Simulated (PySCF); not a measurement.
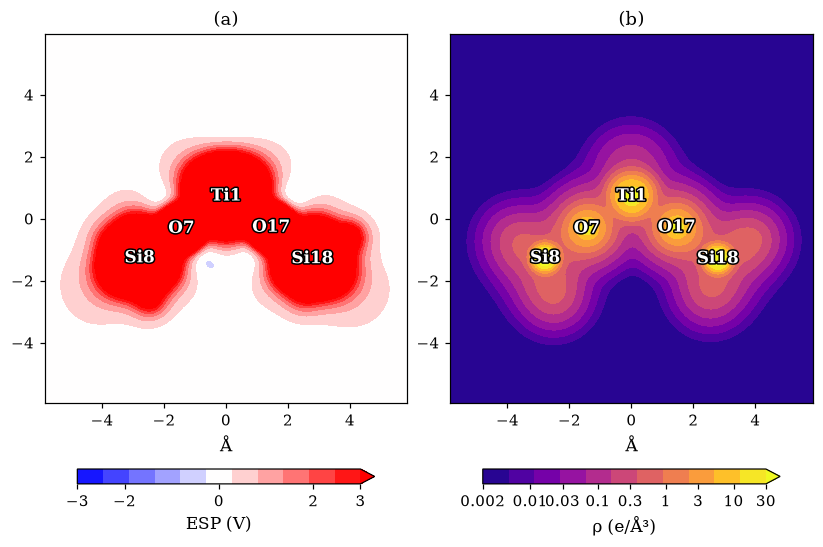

*H₁₂O₄Si₄Ti (Ti(OSiH3)4). (a) electrostatic potential; (b) electron density on the plane of atoms O7, Ti1 and O17.*

Geometry: PBE0-D3(BJ)/def2-SVP.

Method: PySCF 2.14.0, wB97X-D/def2-SVPD, SCF density, gas phase.

Input file:

```
{"job": {"kind": "uv", "xc": "wB97X-D", "basis": "def2-SVPD", "ip": false, "nstates": 15}, "charge": 0, "multiplicity": 1}
Ti    -0.025953    -0.032263     0.017300
O      0.681012    -0.636763     1.532982
Si     1.247455    -1.136646     3.011661
H      0.922206    -2.579580     3.214746
H      0.609068    -0.331649     4.095227
H      2.727994    -0.954083     3.070235
O      1.108676    -0.316000    -1.320929
Si     2.189045    -0.562330    -2.557385
H      1.860191    -1.834354    -3.266375
H      3.574518    -0.648278    -2.007589
H      2.115602     0.573146    -3.524193
O     -0.336327     1.711597     0.165362
Si    -0.500590     3.359401     0.278292
H     -0.573397     3.760992     1.714505
H     -1.750154     3.789631    -0.416159
H      0.672295     4.028428    -0.359466
O     -1.556822    -0.872747    -0.314581
Si    -2.966456    -1.648960    -0.723270
H     -3.733119    -1.982782     0.513593
H     -2.654424    -2.908155    -1.462471
H     -3.797560    -0.762602    -1.591056
```

Command:

```sh
OMP_NUM_THREADS=2 python probes_run.py task.json out
```

### Interpret the plot.

- The section cuts through Ti, O and Si sites.
- Si–O (1.66 Å): the density is about 1 e/Å³ at the midpoint.
- Ti–O (1.78 Å): the density is about 1 e/Å³ at the midpoint.
- Outside the dense part of the molecule the potential is most negative (−0.3 V) near O7.

The TDDFT wB97X-D/def2-SVPD run behind this (21 atoms in its input) took 2.4 min (wall time) on 2 threads of Intel Xeon Platinum 8259CL, with a peak memory of 2.3 GiB. The host was shared with other jobs.
